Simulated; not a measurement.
# 1T-BiTeBr monolayer in a perpendicular field, part 2 of 2

What dipole does a perpendicular field induce in the 1T-BiTeBr monolayer, and does the gap follow? A positive field points along +c.

Plane-wave DFT, PBE-D3(BJ), built-in PAW.

So far. Step 2 (Relaxation): The lattice constant a goes from 4.296 to 4.270 Å.

### Step 3. Atoms held, field 0

A sawtooth potential applies the field, turning back in the middle of the vacuum. With the dipole correction the typed value is the field outside the slab. The induced dipole is small, so the SCF threshold is tight.

The cell differs from the one that the last finished run ended in (c 37.211 → 21.610 Å).

File input.yaml:

```yaml
crystal:
  lattice:
    - [4.2704679445, 0.0, 0.0]
    - [-2.1352339722, 3.6983337259, 0.0]
    - [0.0, 0.0, 21.6100152315]
  atoms:
    - { symbol: Br, position: [0.6666666667, 0.3333333333, 0.4164735612] }
    - { symbol: Bi, position: [0.0, 0.0, 0.5014730871] }
    - { symbol: Te, position: [0.3333333333, 0.6666666667, 0.5835264388] }
kpoints:
  mp_grid: { grid: [12, 12, 1] }
  band_path:
    path: [[0, 0, 0], [0.5, 0, 0], [0.33333333, 0.33333333, 0], [0, 0, 0]]
    npoints: 16
hamiltonian:
  xc: pbe
  dispersion: d3bj
scf:
  occupations: { method: fermi_dirac, width: 0.02585 }
  convergence: { dr2_threshold: 1.0e-10 }
efield:
  axis: 3
  dipole_correction: true
  ramp_position: 0.97
  ramp_width: 0.06
  amplitude: 0
output:
  dos: { projected: true, e_range: [-6, 5] }
  write_potential: true
  write_density: true
  volumetric_format: npy
  elf: true
```

Run with:

```
$ dft run input.yaml --threads 2 --pin off --max-ram 3072MiB --backend cpu --events-out ev --progress --plain --runs-dir out
```

Numbers of over 12 decimals in the logs are rounded to 6 here.

What it wrote:

```text
[...]
Crystal: 3 atoms, lattice volume = 341.300 Å³
Basis set: ecut = 420 eV, 6643 PW (Γ)
Bands: 23, of which v1, the nominal top of the filled ones, is band 19 counted from 1 (18 counted from 0)
Symmetry: 6 space group operations
[...]
k-points: 19 of 144 (time reversal used)
[...]
SCF iter   1: F=—  HF=-22161.931942 eV  |F-HF|=—  |Δ(HF+E_count)|=         —  Δρ=1.48e-3  dr2=1.09e-1  ethr=1.77e-3  p=0.113 e·Å  D=5.98e-2 V/Å  ΔV_dip=-1.29 eV  dr2_dipole=3.52e-2  V_vac-E_F(+/−)=4.55/5.84 eV  ⟨swp⟩=10.4  Hψ=2752  notcnv=0
efield: sawtooth ramp at fractional position 0.9700 (set: `efield.ramp_position`, or a place that a band, a saddle search or an elastic batch's reference lends), width 0.0600; the density the first Hamiltonian is built on has a dipole p = 0.113 e·Å; the dipole correction subtracts the counter field D = 5.98e-2 V/Å, which shifts the + side's vacuum level by -1.29 eV against the − side's; the planar-averaged density in the ramp window peaks in size at 4.0e-6 e/Å³
[...]
SCF iter   2: F=—  HF=-22161.976435 eV  |F-HF|=—  |Δ(HF+E_count)|=   4.45e-2  Δρ=3.74e-3  dr2=5.01e-1  ethr=2.88e-4  p=0.016 e·Å  D=8.61e-3 V/Å  ΔV_dip=-0.19 eV  dr2_dipole=1.27e-1  V_vac-E_F(+/−)=5.12/5.30 eV  ⟨swp⟩=4.4  Hψ=1092  notcnv=0  recentre
[...]
SCF iter  10: F=-22161.922651 eV  HF=-22161.922651 eV  |F-HF|=6.18e-11  |Δ(HF+E_count)|=  8.37e-11  Δρ=9.99e-8  dr2=9.81e-11  ethr=1.00e-12  p=0.069 e·Å  D=3.66e-2 V/Å  ΔV_dip=-0.79 eV  dr2_dipole=8.10e-12  V_vac-E_F(+/−)=4.82/5.61 eV  ⟨swp⟩=1.9  Hψ=1359  notcnv=0
SCF 1 converged in 10 iterations: F = -22161.922651 eV  dr2 = 9.81e-11
[...]
NSCF: frozen V_eff on 49 k-points
efield: sawtooth ramp at fractional position 0.9700 (kept from the solve that this one continues, or follows in the run), width 0.0600; the density the first Hamiltonian is built on has a dipole p = 0.069 e·Å; the dipole correction subtracts the counter field D = 3.66e-2 V/Å, which shifts the + side's vacuum level by -0.79 eV against the − side's; the planar-averaged density in the ramp window peaks in size at 2.5e-6 e/Å³
[...]
SCF converged after 10 iterations
Free energy (F): -22161.922651 eV
[...]
Internal energy: -22161.922651 eV  (E = F + TS)
E sigma→0 (E₀):  -22161.922651 eV
Fermi energy:    -1.533639 eV
Dipole field:    D = 0.036601 V/Å  (p = 0.069034 e·Å, saw-weighted, corrected)
Work function:   Φ+ = 4.8190 eV   Φ− = 5.6100 eV
Levels:          The Fermi level and band energies are counted from a zero that moves with the ramp; work functions are not
[...]
--- Band table (eV; the first three rows and the last of 19) ---
  k-point 0: bands = [... 15 lower, -3.9344, -2.8329, -2.5811, -2.5811, -0.6945, 0.2243, 0.2243, 2.8017]
  k-point 1: bands = [... 15 lower, -4.0021, -3.1209, -2.6428, -2.5122, -0.3481, 0.2032, 0.3360, 2.8955]
  k-point 2: bands = [... 15 lower, -4.1792, -3.5116, -2.7848, -2.4645, -0.2042, 0.5909, 0.6945, 3.1078]
  k-point 18: bands = [... 15 lower, -5.4784, -3.7604, -3.4335, -2.9055, 0.5210, 1.3501, 1.6091, 4.7915]
```

The job ended after 14 s (2 threads of Arm Neoverse V2, shared host; peak memory 0.6 GiB; 28 s of CPU time).

Reading the cycles: dr2 is the Hartree energy of the density residual (eV), the measure of convergence; HF is the Harris–Foulkes estimate of the energy, which meets the free energy F at convergence.

Numbers from this step:

* gap on the k-mesh: 1.738 eV
* dipole along the normal: 0.06903 e·Å
* gap along the path: 1.731 eV
* smallest direct gap along the path: 1.887 eV
* step between the vacuum levels: -0.7909 eV
* ionisation energy, upper face: 5.711 eV
* electron affinity, upper face: 3.980 eV
* ionisation energy, lower face: 6.502 eV
* gap, the smaller of path and mesh: 1.731 eV

Running mean over a fixed 2.7 Å (it still follows the layers) of the planar mean; the ramp of the sawtooth is left out. The electron's electrostatic potential energy less the Fermi level by z:

| z (Å) | electron's electrostatic potential energy less the Fermi level (eV) |
| --- | --- |
| 4 | 5.61 |
| 6 | 5.59 |
| 8 | 1.42 |
| 10 | -6.15 |
| 12 | -3.87 |
| 14 | 2.84 |
| 16 | 4.80 |
| 18 | 4.82 |

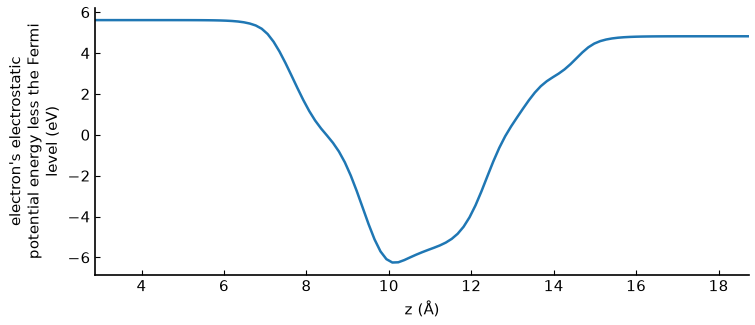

Electron's electrostatic potential energy less the Fermi level, plotted against z.

The density of states has structure finer than the step of the table below, so its rows give means over 0.5 eV, whole bins alone (the curve runs from -6 to 2.82 eV). Peaks (eV: height): -2.14: 9.23, -2.06: 14.0, -1.81: 6.16, -1.34: 9.47, -0.93: 6.87, 2.08: 13.0, 2.46: 13.9.

Density of states against energy, zero at the Fermi level of the run, which the smearing sets inside the gap; means over each step:

| energy (eV) | density of states (states/eV a cell) |
| --- | --- |
| -5.0 | 0 |
| -4.5 | 2.12 |
| -4.0 | 2.25 |
| -3.5 | 3.94 |
| -3.0 | 2.69 |
| -2.5 | 1.37 |
| -2.0 | 5.47 |
| -1.5 | 4.28 |
| -1.0 | 2.19 |
| -0.5 | 0 |
| 0.0 | 0 |
| 0.5 | 0 |
| 1.0 | 0.127 |
| 1.5 | 1.67 |
| 2.0 | 3.76 |
| 2.5 | 3.67 |

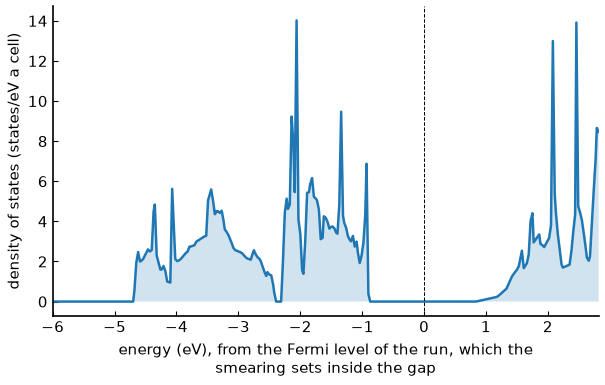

Density of states against energy.

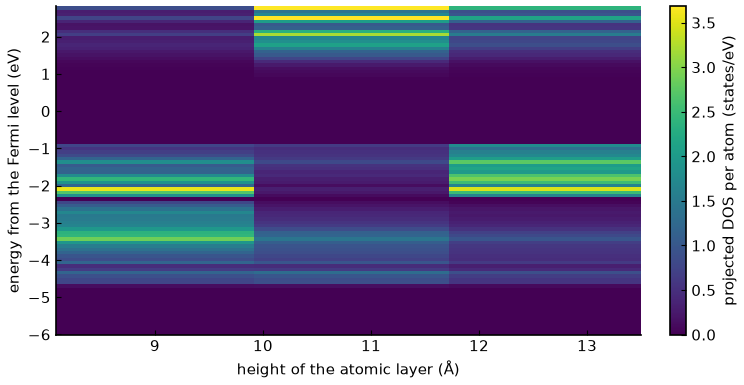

Projected DOS per atom over height of the atomic layer and energy from the Fermi level. Layers: Br Bi Te from below.

The electronic bands at the labelled points (eV, zero at the Fermi level of the run, which the smearing sets inside the gap):

| point | band 16 | band 17 | band 18 | band 19 | band 20 | band 21 | band 22 | band 23 |
| --- | --- | --- | --- | --- | --- | --- | --- | --- |
| Γ | -2.40 | -1.30 | -1.05 | -1.05 | 0.84 | 1.76 | 1.76 | 4.34 |
| M | -3.26 | -2.16 | -1.70 | -1.65 | 1.70 | 2.64 | 2.68 | 4.48 |
| K | -3.94 | -2.23 | -1.90 | -1.37 | 2.05 | 2.88 | 3.14 | 6.33 |
| Γ | -2.40 | -1.30 | -1.05 | -1.05 | 0.84 | 1.76 | 1.76 | 4.34 |

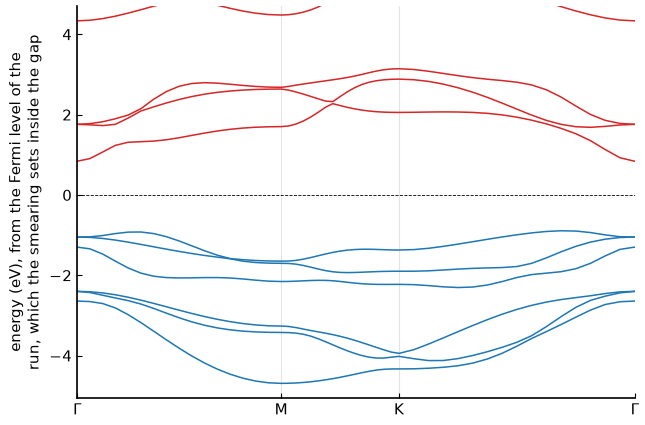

Electronic bands along the path; lines of filled and empty bands in two colours.

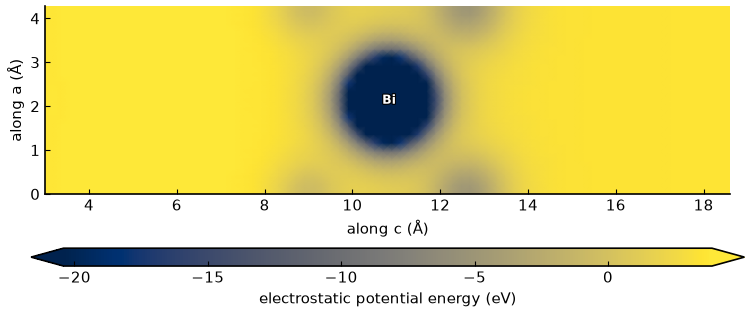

Electrostatic potential energy in the ca plane at fractional y = 0.000, with atoms of Bi within 0.2 Å of it. With pseudopotentials it is smooth inside the atoms' cores, unlike the true potential. The map starts off the cell's origin, so that atoms lie inside it. The far vacuum is left out of the map.

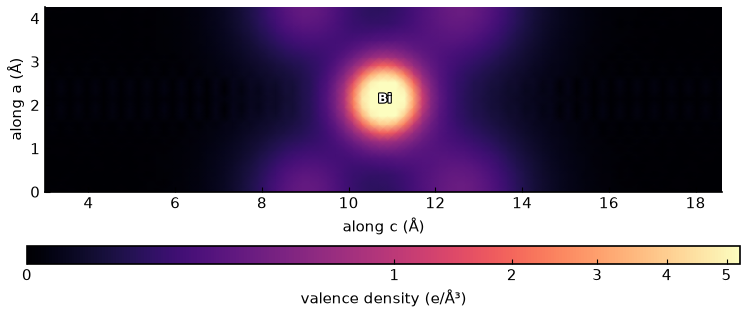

Valence density in the ca plane at fractional y = 0.000, with atoms of Bi within 0.2 Å of it. It is the smooth field of the valence electrons, not physical close to the nuclei. The map starts off the cell's origin, so that atoms lie inside it. The colour scale is stretched toward low values. The far vacuum is left out of the map.

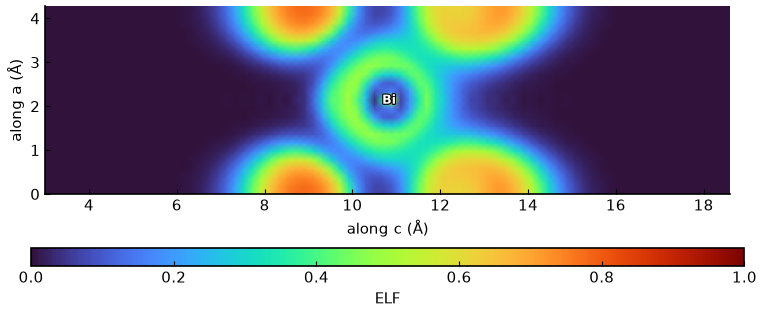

ELF in the ca plane at fractional y = 0.000, with atoms of Bi within 0.2 Å of it. It is the smooth field of the valence electrons, not physical close to the nuclei. The map starts off the cell's origin, so that atoms lie inside it. The far vacuum is left out of the map.

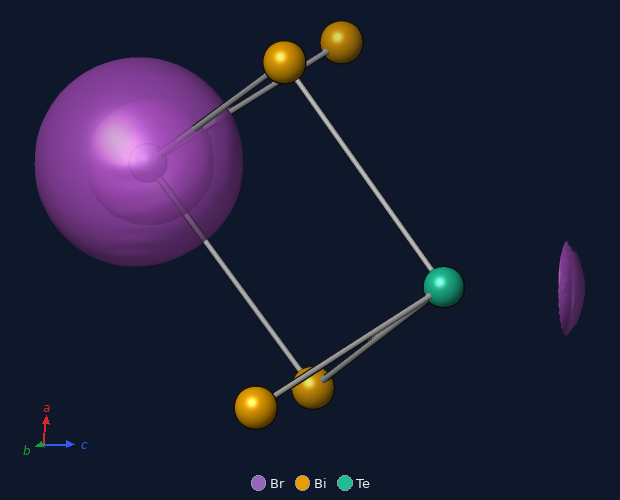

Surface of ELF = 0.81.

The gap is 1.73 eV, with the valence edge 5.71 eV and the conduction edge 3.98 eV under the upper vacuum level. Spin-orbit coupling, left out in this run, matters for the bands of elements this heavy.

### Step 4. Single point, field 0.1 V/Å

Changes to input.yaml since step 3:

```diff
@@ -25,5 +25,4 @@
   ramp_width: 0.06
-  amplitude: 0
+  amplitude: 0.1
 output:
-  dos: { projected: true, e_range: [-6, 5] }
   write_potential: true
@@ -31,2 +30 @@
   volumetric_format: npy
-  elf: true
```

What it wrote:

```text
[...]
Crystal: 3 atoms, lattice volume = 341.300 Å³
Basis set: ecut = 420 eV, 6643 PW (Γ)
Bands: 23, of which v1, the nominal top of the filled ones, is band 19 counted from 1 (18 counted from 0)
Symmetry: 6 space group operations
[...]
k-points: 19 of 144 (time reversal used)
[...]
--- Band table (eV; the first three rows and the last of 19) ---
  k-point 0: bands = [... 15 lower, -3.9306, -2.8046, -2.5610, -2.5610, -0.6792, 0.2424, 0.2424, 3.0181]
  k-point 1: bands = [... 15 lower, -3.9977, -3.0965, -2.6234, -2.4921, -0.3317, 0.2220, 0.3542, 3.1234]
  k-point 2: bands = [... 15 lower, -4.1734, -3.4912, -2.7669, -2.4454, -0.1870, 0.6093, 0.7148, 3.3179]
  k-point 18: bands = [... 15 lower, -5.4677, -3.7526, -3.4150, -2.8916, 0.5407, 1.3725, 1.6301, 4.8405]
[key lines of the parts left out:]
SCF converged after 11 iterations
Free energy (F): -22161.932005 eV
Fermi energy:    -1.516444 eV
Dipole field:    D = 0.062579 V/Å  (p = 0.118032 e·Å, saw-weighted, corrected)
```

Run time: 14 s. Hardware: 2 threads; peak memory 0.56 GiB.

The dipole is 0.118 e·Å, 0.0490 e·Å from its value without field, and the gap 1.727 eV.

### Step 5. Single point, field -0.1 V/Å

Changes to input.yaml since step 4:

```diff
@@ -25,3 +25,3 @@
   ramp_width: 0.06
-  amplitude: 0.1
+  amplitude: -0.1
 output:
```

What it wrote:

```text
[...]
Crystal: 3 atoms, lattice volume = 341.300 Å³
Basis set: ecut = 420 eV, 6643 PW (Γ)
Bands: 23, of which v1, the nominal top of the filled ones, is band 19 counted from 1 (18 counted from 0)
Symmetry: 6 space group operations
[...]
k-points: 19 of 144 (time reversal used)
[...]
--- Band table (eV; the first three rows and the last of 19) ---
  k-point 0: bands = [... 15 lower, -3.9392, -2.8620, -2.6020, -2.6020, -0.7109, 0.2052, 0.2052, 2.5435]
  k-point 1: bands = [... 15 lower, -4.0075, -3.1463, -2.6631, -2.5332, -0.3654, 0.1835, 0.3169, 2.6333]
  k-point 2: bands = [... 15 lower, -4.1860, -3.5328, -2.8036, -2.4843, -0.2226, 0.5716, 0.6730, 2.8576]
  k-point 18: bands = [... 15 lower, -5.4902, -3.7690, -3.4528, -2.9202, 0.5004, 1.3265, 1.5871, 4.7350]
[key lines of the parts left out:]
SCF converged after 12 iterations
Free energy (F): -22161.918201 eV
Fermi energy:    -1.551744 eV
Dipole field:    D = 0.010585 V/Å  (p = 0.019966 e·Å, saw-weighted, corrected)
```

Elapsed: 15 s, on 2 threads; peak memory 0.57 GiB; 29 s of CPU time.

The dipole is 0.0200 e·Å, -0.0491 e·Å from its value without field, and the gap 1.734 eV.

### Step 6. Response, atoms held

This step: plane-wave DFT, PBE-D3(BJ), built-in PAW; response to a field along the normal, atoms held.

The dipoles give the slope, and the difference of two potentials shows where the field is screened.

Numbers from this step:

- equivalent conductor thickness p/(ε₀AE): 5.618 Å
- distance between the outer atoms: 3.610 Å

The dipole of the cell by applied field:

| applied field (V/Å) | dipole of the cell (e·Å) |
| --- | --- |
| -0.1000 | 0.0200 |
| 0.0000 | 0.0690 |
| 0.1000 | 0.118 |

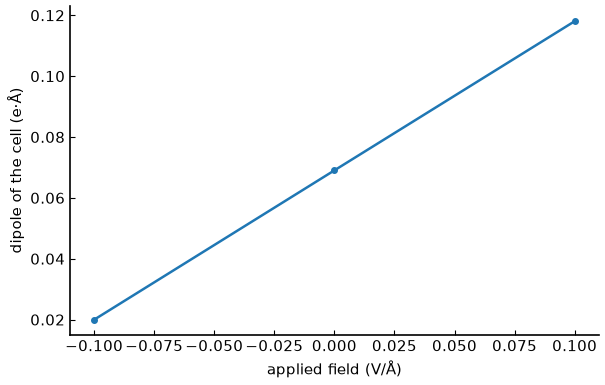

Dipole of the cell, plotted against applied field.

Local field over the applied field, running mean. From the potentials at -0.1 and 0.1 V/Å; running mean over 2.5 Å. Local field over applied field against z:

| z (Å) | local field over applied field |
| --- | --- |
| 5 | 0.998 |
| 6 | 0.979 |
| 7 | 0.852 |
| 8 | 0.551 |
| 9 | 0.238 |
| 10 | 0.0906 |
| 11 | 0.0373 |
| 12 | 0.0382 |
| 13 | 0.214 |
| 14 | 0.556 |
| 15 | 0.859 |
| 16 | 0.976 |
| 17 | 0.997 |

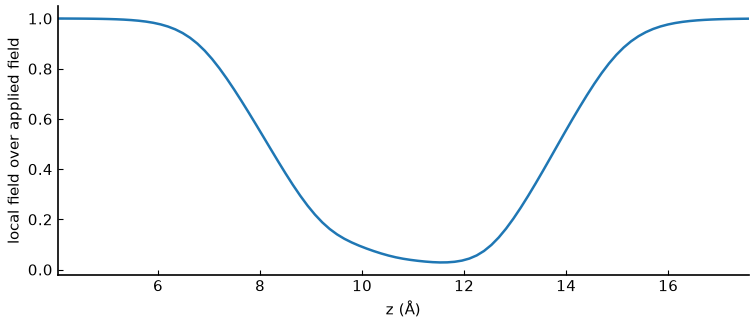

Local field over applied field against z.

Electrons, planar mean, per unit field. The induced electron density by z:

| z (Å) | induced electron density (e/Å³ per V/Å) |
| --- | --- |
| 5 | 7.8e-6 |
| 6 | 9.1e-5 |
| 7 | 8.1e-4 |
| 8 | 0.00329 |
| 9 | 0.00101 |
| 10 | -1.5e-4 |
| 11 | 7.8e-4 |
| 12 | -3.7e-4 |
| 13 | -0.00140 |
| 14 | -0.00305 |
| 15 | -7.7e-4 |
| 16 | -1.1e-4 |
| 17 | -1.3e-5 |

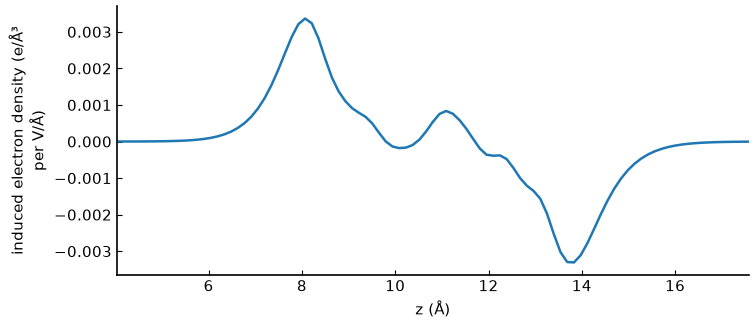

Induced electron density, plotted against z.

The smaller of the gaps on the path and on the k-mesh, counted as 0 under 0.03 eV. Gap against applied field:

| applied field (V/Å) | gap (eV) |
| --- | --- |
| -0.1000 | 1.73 |
| 0.0000 | 1.73 |
| 0.1000 | 1.73 |

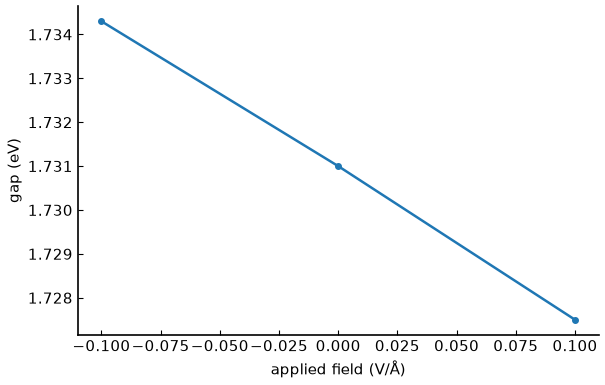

Gap against applied field.

By hand: between -0.1 and 0.1 V/Å the dipole changes by 0.09807 e·Å, a slope of 0.4903 e·Å²/V. A perfect conductor of thickness t has p = ε₀AEt, so t = 180.95 × 0.4903 / 15.794 = 5.62 Å (e/ε₀ = 180.95 V·Å, A in Å²).

The induced dipole is that of a conductor 5.62 Å thick.

### Step 7. Results

```yaml
gap_without_field: 1.73 eV
ionisation_energy_upper_face: 5.71 eV
electron_affinity_upper_face: 3.98 eV
step_between_the_vacuum_levels: -0.791 eV
equivalent_conductor_thickness_atoms_held: 5.62 Å
```

What this shows: The induced dipole equals that of a perfect conductor 5.62 Å thick, while the outer atoms lie 3.61 Å apart; an out-of-plane ε follows only once a thickness t is chosen, by 1 − 1/ε = 5.62 Å / t. The two faces differ: the vacuum level above lies 0.79 eV lower than the one below. The gap stays within 0.01 eV of 1.73 eV over the fields run, up to 0.1 V/Å in size. Semilocal functionals give gaps that are too small, and excitons are not included. Spin-orbit coupling is left out, which matters for the bands of elements this heavy.

[Logs are printed without paths, hosts, clocks, repeated set-up lines and the standing remarks that a program may print on its own settings, such as how far it seeks lower states.]

[Hosts, paths, dates, database ids (printed as entryN), source tags and the programs' standing remarks are cut or masked in the printed files.]

[Maps of the electrostatic potential energy from the program leave out the sawtooth potential of an applied field or a dipole correction, so their vacuum need not be flat; planar profiles and work functions include it.]
